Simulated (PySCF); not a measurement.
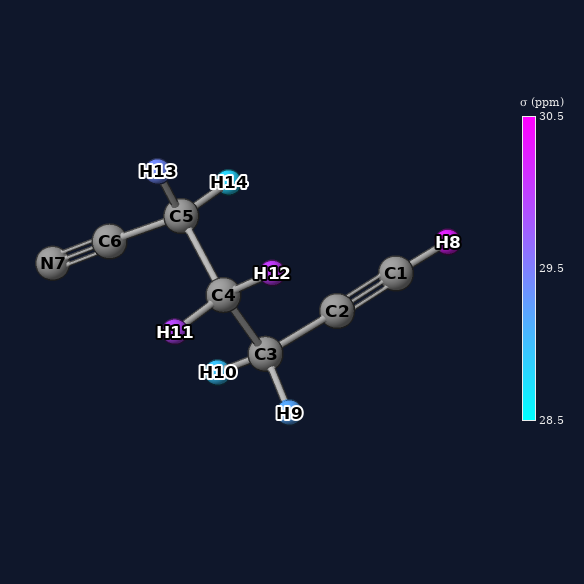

Atoms are coloured by their isotropic NMR shieldings (H only, the others grey). Computed geometry: GFN2-xTB optimisation. No frequency run is at hand to confirm it as a minimum. Method: GIAO PBE0/pcSseg-1 NMR shielding, non-relativistic, gas phase (PySCF 2.14.0).

Give the isotropic NMR shieldings of the H atoms atom by atom.

```
atom  σ (ppm)
  H8    30.26
  H9    29.18
 H10    28.96
 H11    29.94
 H12    30.03
 H13    29.40
 H14    28.82
```

Cost: the PBE0/pcSseg-1 NMR shielding run behind this (14 atoms in its input) took 18 s (wall time) on one thread (processor not recorded).
